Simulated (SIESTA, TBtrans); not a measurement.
# Transport through 1 layer of CaO(001) between Nb(100) leads, first of a series, part 3 of 4

Aim: the trend of the conductance over a series that starts from 1 layer of CaO(001) between Nb(100) leads. The current runs along the third cell vector; the first and last atoms are layers of the leads.

SIESTA 5.4.2 and TBtrans 5.4.2; LDA, numerical atomic orbitals (DZP), PseudoDojo norm-conserving files converted to PSML; Green functions with half-infinite leads (the session's first sound run).

So far, conductance (G₀): step 4 (transmission at zero bias, 15 atoms, case layers 1) 0.697; step 6 (16 atoms, case layers 2) 0.0919; step 8 (19 atoms, case layers 3) 0.00576.

## Step 9: The junction at zero bias, 20 atoms, case layers 4

This step: LDA, numerical atomic orbitals (DZP), PseudoDojo norm-conserving files converted to PSML; periodic run of the junction (SIESTA 5.4.2).

System of this step: 4 layers of CaO(001) between Nb(100) leads. The cell holds 20 atoms: 12 Nb, 4 O and 4 Ca. Cell: a = 3.320 Å, b = 3.320 Å, c = 29.980 Å, α = 90.0°, β = 90.0°, γ = 90.0°. Regions: left electrode layer, 4 atoms (4 Nb); scattering region, 12 atoms (4 Nb, 4 O and 4 Ca); right electrode layer, 4 atoms (4 Nb). The structure's axis is c.

Changed here: layers 4.

File DEV.fdf:

```
SystemLabel DEV
NumberOfAtoms 20
NumberOfSpecies 3
%block ChemicalSpeciesLabel
  1 41 Nb
  2 8 O
  3 20 Ca
%endblock ChemicalSpeciesLabel
LatticeConstant 1.0 Ang
%block LatticeVectors
  3.320000 0.000000 0.000000
  0.000000 3.320000 0.000000
  0.000000 0.000000 29.980000
%endblock LatticeVectors
AtomicCoordinatesFormat Ang
%block AtomicCoordinatesAndAtomicSpecies
  0.000000 0.000000 0.830000 1
  1.660000 1.660000 2.490000 1
  0.000000 0.000000 4.150000 1
  1.660000 1.660000 5.810000 1
  0.000000 0.000000 7.470000 1
  1.660000 1.660000 9.130000 1
  1.660000 1.660000 11.330000 2
  0.000000 0.000000 11.330000 3
  0.000000 0.000000 13.770000 2
  1.660000 1.660000 13.770000 3
  1.660000 1.660000 16.210000 2
  0.000000 0.000000 16.210000 3
  0.000000 0.000000 18.650000 2
  1.660000 1.660000 18.650000 3
  0.000000 0.000000 20.850000 1
  1.660000 1.660000 22.510000 1
  0.000000 0.000000 24.170000 1
  1.660000 1.660000 25.830000 1
  0.000000 0.000000 27.490000 1
  1.660000 1.660000 29.150000 1
%endblock AtomicCoordinatesAndAtomicSpecies
XC.Functional LDA
XC.Authors PW92
PAO.BasisSize DZP
PAO.EnergyShift 0.01 Ry
PAO.SplitNorm 0.15
Mesh.Cutoff 300 Ry
ElectronicTemperature 300 K
Spin non-polarized
MaxSCFIterations 200
SCF.MustConverge true
SCF.DM.Tolerance 0.0001
SCF.H.Tolerance 0.001 eV
SCF.Mixer.Method Pulay
SCF.Mixer.Weight 0.05
SCF.Mixer.History 10
WriteMullikenPop 1
%block kgrid.MonkhorstPack
  8 0 0 0.0
  0 8 0 0.0
  0 0 2 0.0
%endblock kgrid.MonkhorstPack
%block TS.Elecs
  Left
  Right
%endblock TS.Elecs
%block TS.Elec.Left
  HS ELEC.TSHS
  DM-init bulk
  chemical-potential Left
  semi-inf-direction -A3
  electrode-position 1
  bulk true
  Eta 0.0001 eV
  Out-of-core true
  tbt.Out-of-core false
%endblock TS.Elec.Left
%block TS.Elec.Right
  HS ELEC.TSHS
  DM-init bulk
  chemical-potential Right
  semi-inf-direction +A3
  electrode-position end -1
  bulk true
  Eta 0.0001 eV
  Out-of-core true
  tbt.Out-of-core false
%endblock TS.Elec.Right
%block TS.ChemPots
  Left
  Right
%endblock TS.ChemPots
%block TS.ChemPot.Left
  mu V/2
  contour.eq
    begin
      C-Left
      T-Left
    end
%endblock TS.ChemPot.Left
%block TS.Contour.C-Left
  part circle
  from -80.0 eV + V/2 to -10 kT + V/2
  points 40
  method g-legendre
%endblock TS.Contour.C-Left
%block TS.Contour.T-Left
  part tail
  from prev to inf
  points 10
  method g-fermi
%endblock TS.Contour.T-Left
%block TS.ChemPot.Right
  mu -V/2
  contour.eq
    begin
      C-Right
      T-Right
    end
%endblock TS.ChemPot.Right
%block TS.Contour.C-Right
  part circle
  from -80.0 eV - V/2 to -10 kT - V/2
  points 40
  method g-legendre
%endblock TS.Contour.C-Right
%block TS.Contour.T-Right
  part tail
  from prev to inf
  points 10
  method g-fermi
%endblock TS.Contour.T-Right
TS.Elecs.Neglect.Principal true
TS.Contours.Eq.Pole 2.5 eV
%block TS.Contours.nEq
  neq
%endblock TS.Contours.nEq
%block TS.Contour.nEq.neq
  part line
  from -|V|/2 - 5 kT to |V|/2 + 5 kT
  delta 0.02 eV
  method mid-rule
%endblock TS.Contour.nEq.neq
Diag.ParallelOverK true
SaveElectrostaticPotential true
DM.UseSaveDM true
SolutionMethod diagon
TS.HS.Save true
```

Command:

```console
> OMP_NUM_THREADS=1 mpirun -n 4 siesta DEV.fdf > s3.scf0.out
```

The program printed:

```text
[...]
initatomlists: Number of atoms, orbitals, and projectors:     20   316   340
siesta: k-grid: Number of k-points = 77
Attempting to read DM from file... Failed...
InitMesh: MESH = 36 x 36 x 320 = 414720
[...]
iscf     Eharris(eV)        E_KS(eV)     FreeEng(eV)     dDmax    Ef(eV) dHmax(eV)
[...]
scf:   25   -26358.215852   -26358.215852   -26358.268231  0.000247 -4.121675  0.007706
   scf:   26   -26358.215852   -26358.215852   -26358.268235  0.000166 -4.121879  0.005111
   scf:   27   -26358.215824   -26358.215839   -26358.268241  0.000658 -4.122508  0.001109
   scf:   28   -26358.215840   -26358.215840   -26358.268241  0.000028 -4.122531  0.000866
[...]
SCF Convergence by DM+H criterion
max |DM_out - DM_in|         :     0.0000282255
max |H_out - H_in|      (eV) :     0.0008663324
SCF cycle converged after 28 iterations
siesta:         Total =  -26358.215840
siesta:         Fermi =      -4.122531
Job completed
```

It took 92 s on 4 MPI ranks of Arm Neoverse V2, shared host; peak memory 1.1 GiB.

The potential energy less E_F, planar mean oscillates, so the rows of the table below give means over windows of 2 Å about each position, cut where the curve ends. Its first 14 maxima inside the range that stand out by 2 % of the span (Å: eV): 1.7: -5.82, 3.3: -5.87, 5.0: -5.87, 6.7: -5.88, 8.3: -6.05, 10.2: -2.65, 12.6: -2.84, 15.0: -2.83, 17.4: -2.84, 19.8: -2.65, 21.7: -6.07, 23.3: -5.88, 25.0: -5.87, 26.7: -5.87. Its first 14 minima: 0.8: -23.9, 2.5: -23.8, 4.1: -23.9, 5.8: -24.0, 7.5: -23.9, 9.1: -24.1, 11.3: -23.8, 13.8: -24.1, 16.2: -24.1, 18.7: -23.1, 20.9: -24.1, 22.5: -23.9, 24.2: -24.0, 25.9: -23.9.

Electrostatic, planar mean. Potential energy less E_F, planar mean against z; means over each step:

```csv
z (Å),"potential energy less E_F, planar mean (eV)"
0,-15.4
2,-14.2
4,-12.8
6,-13.0
8,-14.6
10,-10.2
12,-10.6
14,-12.1
16,-12.1
18,-10.7
20,-10.2
22,-14.5
24,-13.0
26,-12.9
28,-14.3
```

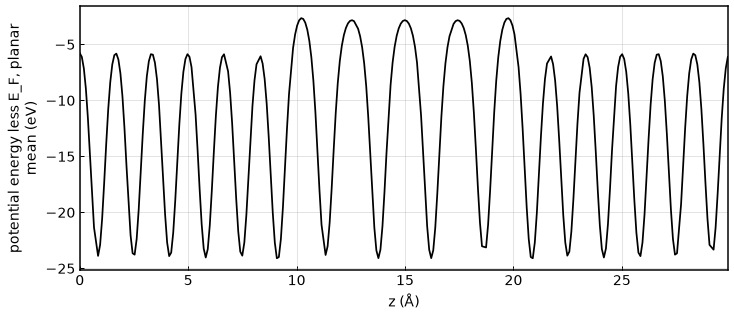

Potential energy less E_F, planar mean, plotted against z.

Counted from each run's Fermi level, the end layer's on-site energies lie 0.0055 eV from those of the bulk electrode, a small step on average. The largest force on an atom between the electrode layers is 2.4 eV/Å, so this geometry lies well off its minimum at this level.

## Step 10: Transmission at zero bias, 20 atoms, case layers 4

This step: LDA, numerical atomic orbitals (DZP), PseudoDojo norm-conserving files converted to PSML; Hamiltonian of the periodic cell between leads' self-energies (TBtrans 5.4.2).

File TBT.fdf:

```
TS.Voltage 0 eV
TBT.HS DEV.TSHS
%block TBT.k
  16 0 0 0.0
  0 16 0 0.0
  0 0 1 0.0
%endblock TBT.k
%block TBT.Contour.line
  from -1.02 eV to 1.02 eV
  delta 0.04 eV
  method mid-rule
%endblock TBT.Contour.line
TBT.T.Bulk true
TBT.DOS.Gf true
TBT.T.Eig 0
TBT.Elecs.Eta 0.0001 eV
%include DEV.fdf
```

Command:

```console
> OMP_NUM_THREADS=1 mpirun -n 4 tbtrans TBT.fdf > s3.tbt0.out
```

The program printed:

```text
[set-up: chosen lines alone; mixer, timer, moment and ruler lines and repeats of a warning are left out throughout]
                           *  WELCOME TO TBtrans  *
reinit: Reading from file TBT.fdf
reinit: System Label: DEV
tbt: Number of transport k-points = 130
tbt: Electronic temperature (reference)             =  300.0000 K
tbt: No applied bias
tbt:           >> Electrodes <<
tbt: >> Left
tbt:   Chemical shift                               =    0.000000 eV
tbt:   Electronic temperature                       =  300.000000 K
[...]
tbt:   Chemical shift                               =    0.000000 eV
tbt:   Electronic temperature                       =  300.000000 K
tbt:   Electrode self-energy imaginary Eta          =  0.1000E-03 eV
ts:              >> TBtrans contour <<
 Left principal cell is perfect!
 Right principal cell is perfect!
Region (12): [A]-device
  [ 5 -- 16 ]
  [ 1 -- 4 ]
  [ 17 -- 20 ]
  [ 12 -- 16 ]
Region (3): [TRI] device region
tbt: [memory] sum of electrode and sparse: 8.721 MB
tbt: Estimated file size of DEV.TBT.nc: 8.077 MB
[...]
Currents (ensure entire Fermi function window):
Left -> Right, V [V] / I [A]:  0.00000     V /  0.00000     A
Left -> Right, V [V] / P [W]:  0.00000     V /  0.00000     W
```

It took 79 s on 4 MPI ranks; peak memory 0.22 GiB.

One spin. Transmission against energy, zero at the Fermi level:

```csv
energy (eV),transmission
-1.000,2.0e-5
-0.840,2.7e-5
-0.680,4.7e-5
-0.520,4.0e-4
-0.400,2.5e-4
-0.240,1.7e-4
-0.080,2.9e-4
0.000,6.2e-4
0.040,0.00300
0.080,8.8e-4
0.160,0.0140
0.240,0.00793
0.280,0.00922
0.400,6.2e-4
0.520,0.00311
0.600,0.0215
0.680,0.00465
0.840,0.00370
0.880,0.0110
1.000,0.00366
```

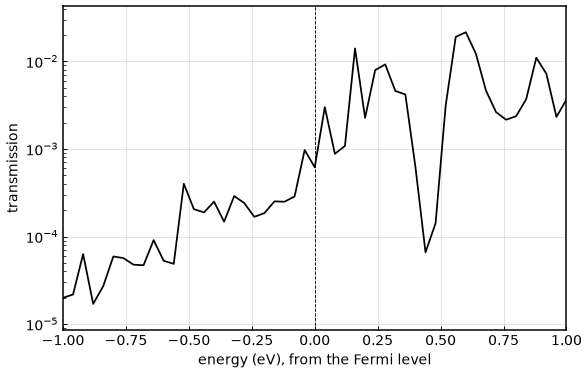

Transmission, plotted against energy.

The conductance is 0.00113 G0, 0.0016 times that of the case layers 1. That is a thermal mean; T at the Fermi level itself gives 6.2e-4 G0, and T(E) is not smooth near it. Per area that is a resistance of 1.26 Ω µm².

## Step 11: The junction at zero bias, 23 atoms, case layers 5

This step: LDA, numerical atomic orbitals (DZP), PseudoDojo norm-conserving files converted to PSML; periodic run of the junction (SIESTA 5.4.2).

System of this step: 5 layers of CaO(001) between Nb(100) leads. The cell holds 23 atoms: 13 Nb, 5 O and 5 Ca. Cell: a = 3.320 Å, b = 3.320 Å, c = 34.080 Å, α = 90.0°, β = 90.0°, γ = 90.0°. Regions: left electrode layer, 4 atoms (4 Nb); scattering region, 15 atoms (5 Nb, 5 O and 5 Ca); right electrode layer, 4 atoms (4 Nb). The structure's axis is c.

Changed here: layers 5.

Edit DEV.fdf of step 9 so:

```diff
@@ -1,3 +1,3 @@
 SystemLabel DEV
-NumberOfAtoms 20
+NumberOfAtoms 23
 NumberOfSpecies 3
@@ -12,3 +12,3 @@
   0.000000 3.320000 0.000000
-  0.000000 0.000000 29.980000
+  0.000000 0.000000 34.080000
 %endblock LatticeVectors
@@ -30,8 +30,11 @@
   1.660000 1.660000 18.650000 3
-  0.000000 0.000000 20.850000 1
-  1.660000 1.660000 22.510000 1
-  0.000000 0.000000 24.170000 1
-  1.660000 1.660000 25.830000 1
-  0.000000 0.000000 27.490000 1
-  1.660000 1.660000 29.150000 1
+  1.660000 1.660000 21.090000 2
+  0.000000 0.000000 21.090000 3
+  1.660000 1.660000 23.290000 1
+  0.000000 0.000000 24.950000 1
+  1.660000 1.660000 26.610000 1
+  0.000000 0.000000 28.270000 1
+  1.660000 1.660000 29.930000 1
+  0.000000 0.000000 31.590000 1
+  1.660000 1.660000 33.250000 1
 %endblock AtomicCoordinatesAndAtomicSpecies
```

Command:

```console
> OMP_NUM_THREADS=1 mpirun -n 4 siesta DEV.fdf > s4.scf0.out
```

The program printed:

```text
[...]
initatomlists: Number of atoms, orbitals, and projectors:     23   357   389
siesta: k-grid: Number of k-points = 77
Attempting to read DM from file... Failed...
InitMesh: MESH = 36 x 36 x 360 = 466560
[...]
iscf     Eharris(eV)        E_KS(eV)     FreeEng(eV)     dDmax    Ef(eV) dHmax(eV)
[...]
scf:   28   -29556.847093   -29556.847094   -29556.902481  0.000427 -4.133220  0.003376
   scf:   29   -29556.847091   -29556.847093   -29556.902480  0.000146 -4.133149  0.007957
   scf:   30   -29556.847092   -29556.847093   -29556.902482  0.000262 -4.133284  0.002901
   scf:   31   -29556.847091   -29556.847092   -29556.902482  0.000098 -4.133350  0.000932
[...]
SCF Convergence by DM+H criterion
max |DM_out - DM_in|         :     0.0000979149
max |H_out - H_in|      (eV) :     0.0009320318
SCF cycle converged after 31 iterations
siesta:         Total =  -29556.847092
siesta:         Fermi =      -4.133350
Job completed
```

Run time: 2.2 min. Hardware: 4 MPI ranks; peak memory 1.2 GiB.

The potential energy less E_F, planar mean oscillates, so the rows of the table below give means over windows of 2.5 Å about each position, cut where the curve ends. Its first 14 maxima inside the range that stand out by 2 % of the span (Å: eV): 1.7: -5.88, 3.3: -5.81, 5.0: -5.93, 6.6: -5.90, 8.3: -6.02, 10.2: -2.65, 12.6: -2.78, 15.0: -2.71, 17.4: -2.70, 19.9: -2.77, 22.2: -2.66, 24.1: -5.98, 25.8: -6.05, 27.4: -6.13. Its first 14 minima: 0.8: -23.4, 2.5: -23.8, 4.2: -24.0, 5.8: -23.9, 7.5: -23.9, 9.1: -24.1, 11.4: -23.7, 13.7: -23.8, 16.3: -23.5, 18.6: -24.0, 21.1: -23.7, 23.3: -24.2, 25.0: -23.8, 26.6: -24.0.

Electrostatic, planar mean. The potential energy less E_F, planar mean by z; means over each step:

```csv
z (Å),"potential energy less E_F, planar mean (eV)"
0.0,-15.8
2.5,-12.1
5.0,-15.8
7.5,-12.2
10.0,-11.9
12.5,-10.7
15.0,-10.7
17.5,-10.7
20.0,-10.6
22.5,-11.7
25.0,-12.2
27.5,-15.8
30.0,-12.1
32.5,-15.7
```

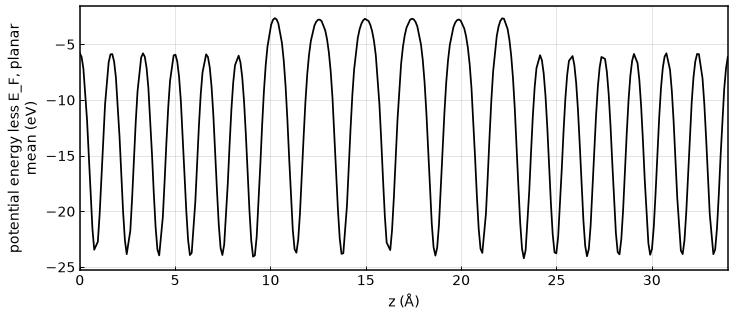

Potential energy less E_F, planar mean against z.

Counted from each run's Fermi level, the end layer's on-site energies lie 0.0100 eV from those of the bulk electrode, a small step on average. The largest force on an atom between the electrode layers is 2.4 eV/Å, so this geometry lies well off its minimum at this level.

## Step 12: Transmission at zero bias, 23 atoms, case layers 5

This step: LDA, numerical atomic orbitals (DZP), PseudoDojo norm-conserving files converted to PSML; Hamiltonian of the periodic cell between leads' self-energies (TBtrans 5.4.2).

TBT.fdf is that of step 10.

Command:

```console
> OMP_NUM_THREADS=1 mpirun -n 4 tbtrans TBT.fdf > s4.tbt0.out
```

The program printed:

```text
[set-up: chosen lines alone; mixer, timer, moment and ruler lines and repeats of a warning are left out throughout]
                           *  WELCOME TO TBtrans  *
reinit: Reading from file TBT.fdf
reinit: System Label: DEV
tbt: Number of transport k-points = 130
tbt: Electronic temperature (reference)             =  300.0000 K
tbt: No applied bias
tbt:           >> Electrodes <<
tbt: >> Left
tbt:   Chemical shift                               =    0.000000 eV
tbt:   Electronic temperature                       =  300.000000 K
[...]
tbt:   Chemical shift                               =    0.000000 eV
tbt:   Electronic temperature                       =  300.000000 K
tbt:   Electrode self-energy imaginary Eta          =  0.1000E-03 eV
ts:              >> TBtrans contour <<
 Left principal cell is perfect!
 Right principal cell is perfect!
Region (15): [A]-device
  [ 5 -- 19 ]
  [ 1 -- 4 ]
  [ 20 -- 23 ]
  [ 16 -- 19 ]
Region (4): [TRI] device region
tbt: [memory] sum of electrode and sparse: 9.498 MB
tbt: Estimated file size of DEV.TBT.nc: 9.115 MB
[...]
Currents (ensure entire Fermi function window):
Left -> Right, V [V] / I [A]:  0.00000     V /  0.00000     A
Left -> Right, V [V] / P [W]:  0.00000     V /  0.00000     W
```

The job ended after 80 s (4 MPI ranks; peak memory 0.24 GiB).

One spin. Transmission against energy, zero at the Fermi level:

```csv
energy (eV),transmission
-1.000,6.3e-6
-0.840,5.9e-6
-0.680,9.1e-6
-0.520,1.0e-4
-0.400,4.2e-5
-0.240,3.7e-5
-0.080,7.7e-5
0.000,3.5e-4
0.040,0.00242
0.080,6.0e-4
0.240,0.00618
0.400,2.6e-4
0.520,3.6e-4
0.560,0.0170
0.680,0.00184
0.840,0.00632
0.880,0.00955
1.000,0.00731
```

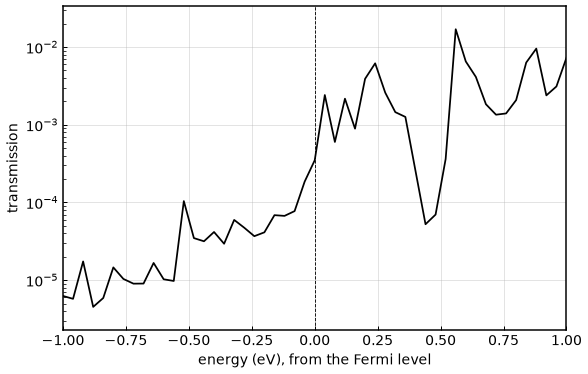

Transmission, plotted against energy.

The conductance is 6.7e-4 G0, 9.7e-4 times that of the case layers 1. That is a thermal mean; T at the Fermi level itself gives 3.5e-4 G0, and T(E) is not smooth near it. One point of the energy grid, at +0.04 eV, carries about 68 % of the thermally weighted sum, so the grid doesn't resolve T(E) there and the value is uncertain. Per area that is a resistance of 2.11 Ω µm².

## Step 13: The junction at zero bias, 24 atoms, case layers 6

This step: LDA, numerical atomic orbitals (DZP), PseudoDojo norm-conserving files converted to PSML; periodic run of the junction (SIESTA 5.4.2).

System of this step: 6 layers of CaO(001) between Nb(100) leads. The cell holds 24 atoms: 12 Nb, 6 O and 6 Ca. Cell: a = 3.320 Å, b = 3.320 Å, c = 34.860 Å, α = 90.0°, β = 90.0°, γ = 90.0°. Regions: left electrode layer, 4 atoms (4 Nb); scattering region, 16 atoms (4 Nb, 6 O and 6 Ca); right electrode layer, 4 atoms (4 Nb). The structure's axis is c.

Changed here: layers 6.

Edit DEV.fdf of step 11 so:

```diff
@@ -1,3 +1,3 @@
 SystemLabel DEV
-NumberOfAtoms 23
+NumberOfAtoms 24
 NumberOfSpecies 3
@@ -12,3 +12,3 @@
   0.000000 3.320000 0.000000
-  0.000000 0.000000 34.080000
+  0.000000 0.000000 34.860000
 %endblock LatticeVectors
@@ -32,9 +32,10 @@
   0.000000 0.000000 21.090000 3
-  1.660000 1.660000 23.290000 1
-  0.000000 0.000000 24.950000 1
-  1.660000 1.660000 26.610000 1
-  0.000000 0.000000 28.270000 1
-  1.660000 1.660000 29.930000 1
-  0.000000 0.000000 31.590000 1
-  1.660000 1.660000 33.250000 1
+  0.000000 0.000000 23.530000 2
+  1.660000 1.660000 23.530000 3
+  0.000000 0.000000 25.730000 1
+  1.660000 1.660000 27.390000 1
+  0.000000 0.000000 29.050000 1
+  1.660000 1.660000 30.710000 1
+  0.000000 0.000000 32.370000 1
+  1.660000 1.660000 34.030000 1
 %endblock AtomicCoordinatesAndAtomicSpecies
```

Command:

```console
> OMP_NUM_THREADS=1 mpirun -n 4 siesta DEV.fdf > s5.scf0.out
```

The program printed:

```text
[...]
initatomlists: Number of atoms, orbitals, and projectors:     24   360   402
siesta: k-grid: Number of k-points = 77
Attempting to read DM from file... Failed...
InitMesh: MESH = 36 x 36 x 384 = 497664
[...]
iscf     Eharris(eV)        E_KS(eV)     FreeEng(eV)     dDmax    Ef(eV) dHmax(eV)
[...]
scf:   29   -29363.933716   -29363.933713   -29363.986228  0.000090 -4.128242  0.002214
   scf:   30   -29363.933718   -29363.933716   -29363.986228  0.000077 -4.128263  0.001237
   scf:   31   -29363.933717   -29363.933716   -29363.986228  0.000020 -4.128268  0.001510
   scf:   32   -29363.933717   -29363.933716   -29363.986228  0.000017 -4.128274  0.000584
[...]
SCF Convergence by DM+H criterion
max |DM_out - DM_in|         :     0.0000169345
max |H_out - H_in|      (eV) :     0.0005835542
SCF cycle converged after 32 iterations
siesta:         Total =  -29363.933716
siesta:         Fermi =      -4.128274
Job completed
```

The job ended after 2.3 min (4 MPI ranks; peak memory 1.2 GiB).

The potential energy less E_F, planar mean oscillates, so the rows of the table below give means over windows of 2.5 Å about each position, cut where the curve ends. Its first 14 maxima inside the range that stand out by 2 % of the span (Å: eV): 1.6: -5.82, 3.4: -5.87, 5.0: -5.87, 6.6: -5.88, 8.3: -6.02, 10.3: -2.65, 12.5: -2.73, 15.0: -2.62, 17.4: -2.57, 19.9: -2.62, 22.3: -2.73, 24.7: -2.70, 26.6: -6.02, 28.2: -5.88. Its first 14 minima: 0.8: -23.9, 2.5: -23.8, 4.2: -23.9, 5.8: -24.0, 7.4: -23.9, 9.2: -24.1, 11.3: -23.3, 13.8: -23.8, 16.2: -23.7, 18.6: -23.7, 21.1: -23.8, 23.5: -23.7, 25.7: -24.1, 27.4: -23.9.

Electrostatic, planar mean. The potential energy less E_F, planar mean by z; means over each step:

```csv
z (Å),"potential energy less E_F, planar mean (eV)"
0.0,-15.7
2.5,-12.1
5.0,-15.8
7.5,-12.2
10.0,-12.0
12.5,-10.7
15.0,-10.6
17.5,-10.5
20.0,-10.6
22.5,-10.6
25.0,-11.5
27.5,-12.3
30.0,-15.6
32.5,-12.4
```

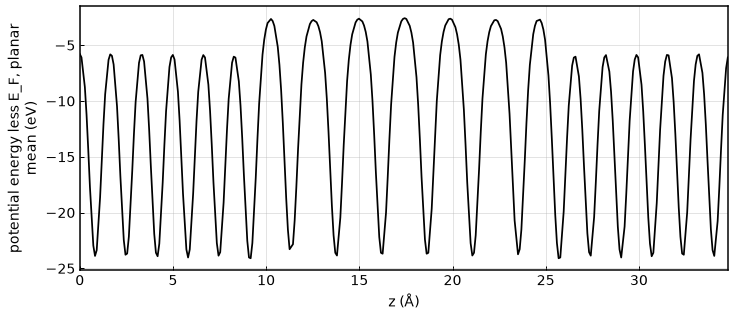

Potential energy less E_F, planar mean against z.

Counted from each run's Fermi level, the end layer's on-site energies lie 0.0057 eV from those of the bulk electrode, a small step on average. The largest force on an atom between the electrode layers is 2.3 eV/Å, so this geometry lies well off its minimum at this level.

## Step 14: T(E) at 0 V, 24 atoms, case layers 6

This step: LDA, numerical atomic orbitals (DZP), PseudoDojo norm-conserving files converted to PSML; Hamiltonian of the periodic cell between leads' self-energies (TBtrans 5.4.2).

TBT.fdf is that of step 12.

Command:

```console
> OMP_NUM_THREADS=1 mpirun -n 4 tbtrans TBT.fdf > s5.tbt0.out
```

The program printed:

```text
[set-up: chosen lines alone; mixer, timer, moment and ruler lines and repeats of a warning are left out throughout]
                           *  WELCOME TO TBtrans  *
reinit: Reading from file TBT.fdf
reinit: System Label: DEV
tbt: Number of transport k-points = 130
tbt: Electronic temperature (reference)             =  300.0000 K
tbt: No applied bias
tbt:           >> Electrodes <<
tbt: >> Left
tbt:   Chemical shift                               =    0.000000 eV
tbt:   Electronic temperature                       =  300.000000 K
[...]
tbt:   Chemical shift                               =    0.000000 eV
tbt:   Electronic temperature                       =  300.000000 K
tbt:   Electrode self-energy imaginary Eta          =  0.1000E-03 eV
ts:              >> TBtrans contour <<
 Left principal cell is perfect!
 Right principal cell is perfect!
Region (16): [A]-device
  [ 5 -- 20 ]
  [ 1 -- 4 ]
  [ 21 -- 24 ]
  [ 16 -- 20 ]
Region (4): [TRI] device region
tbt: [memory] sum of electrode and sparse: 9.345 MB
tbt: Estimated file size of DEV.TBT.nc: 9.190 MB
[...]
Currents (ensure entire Fermi function window):
Left -> Right, V [V] / I [A]:  0.00000     V /  0.00000     A
Left -> Right, V [V] / P [W]:  0.00000     V /  0.00000     W
```

Run time: 80 s. Hardware: 4 MPI ranks; peak memory 0.24 GiB.

One spin. Transmission against energy, zero at the Fermi level:

```csv
energy (eV),transmission
-1.000,1.0e-6
-0.800,2.2e-6
-0.600,3.1e-6
-0.400,7.0e-6
-0.200,8.3e-6
0.000,7.9e-5
0.200,0.00371
0.400,1.1e-4
0.560,0.0222
0.600,0.00466
0.800,0.00189
0.920,0.0152
1.000,0.00527
```

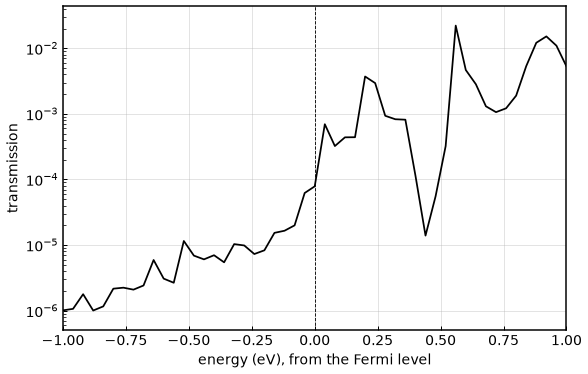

Transmission against energy.

The conductance is 2.0e-4 G0, 2.9e-4 times that of the case layers 1. That is a thermal mean; T at the Fermi level itself gives 7.9e-5 G0, and T(E) is not smooth near it. One point of the energy grid, at +0.04 eV, carries about 67 % of the thermally weighted sum, so the grid doesn't resolve T(E) there and the value is uncertain. Per area that is a resistance of 7.10 Ω µm².

[end of part 3 of 4]

[Logs are printed without paths, hosts, clocks, repeated set-up lines and the standing remarks that a program may print on its own settings, such as how far it seeks lower states.]

[Hosts, paths, dates, database ids (printed as entryN), source tags and the programs' standing remarks are cut or masked in the printed files.]

[The hand estimate by Mott's formula is printed only where it lies within 25 % of the full integral.]
